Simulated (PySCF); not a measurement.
Input

```
{"job": {"kind": "uv", "xc": "wB97X-D", "basis": "def2-SVPD", "nstates": 8, "ntriplets": 3}, "charge": 0, "multiplicity": 1}
C      3.056630     1.040015     0.730689
C      2.536214     0.238598     0.009732
C      1.892147    -0.722516    -0.859044
B      0.312006    -0.641893    -0.936931
C     -0.481181     0.417177    -0.154032
C     -1.891678     0.844768    -0.607942
C     -1.720919    -0.002174     0.552811
C     -2.222291    -0.679260     1.550752
H      3.521552     1.735711     1.362992
H      2.304990    -0.605934    -1.867982
H      2.186825    -1.728321    -0.537887
H     -0.252469    -1.426300    -1.603318
H      0.079249     1.188394     0.367672
H     -2.168245     1.880178    -0.466682
H     -2.277239     0.410002    -1.519520
H     -3.285143    -0.711195     1.730208
H     -1.597446    -1.225220     2.238574
```

Command:

```sh
OMP_NUM_THREADS=1 python probes_run.py task.json out
```

Geometry: GFN2-xTB.

Computed with PySCF, wB97X-D/def2-SVPD, SCF density, gas phase.

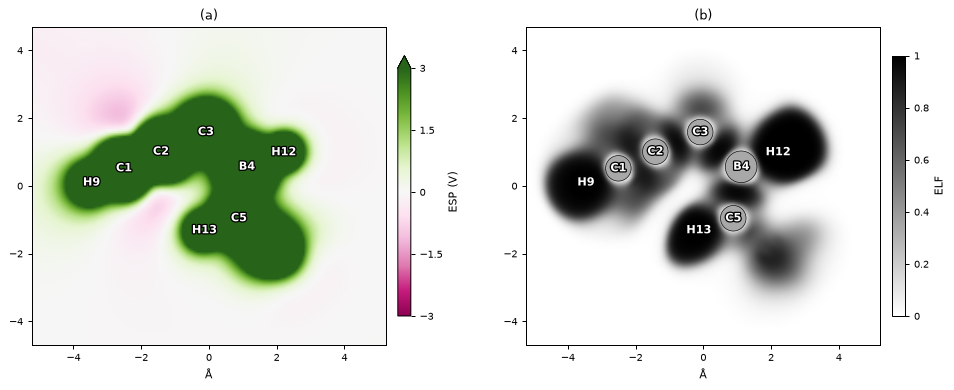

C7H9B (SMILES C#CCB[C@H]1CC1=C). (a) molecular electrostatic potential; (b) electron localisation function on the plane of atoms C2, C3 and B4. Grey discs cover the atomic cores in the ELF map.

Interpret the plot.

The plane passes through C, B and H nuclei.
C–C (1.20 Å): the ELF peaks at about 0.80 between the atoms: a short, multiple covalent bond.
C–B (1.54 Å): the ELF peaks at about 0.95 between the atoms: localised, covalent bonding.
C–H (1.05 Å): the ELF climbs to about 1 towards the hydrogen, as it does in any bond to H (an ordinary covalent bond to hydrogen).
C–B (1.58 Å): the ELF peaks at about 1 between the atoms; a shared electron pair.
B–H (1.17 Å): the ELF climbs to about 1 towards the hydrogen (an ordinary covalent bond to hydrogen).
Outside the dense part of the molecule the potential is most negative (−1.1 V) near C1.

The TDDFT wB97X-D/def2-SVPD run behind this (17 atoms in its input) took 69 s of wall time on one thread of Arm Neoverse V1, with a peak memory of 1 GiB. The host was shared, so the time is rough.
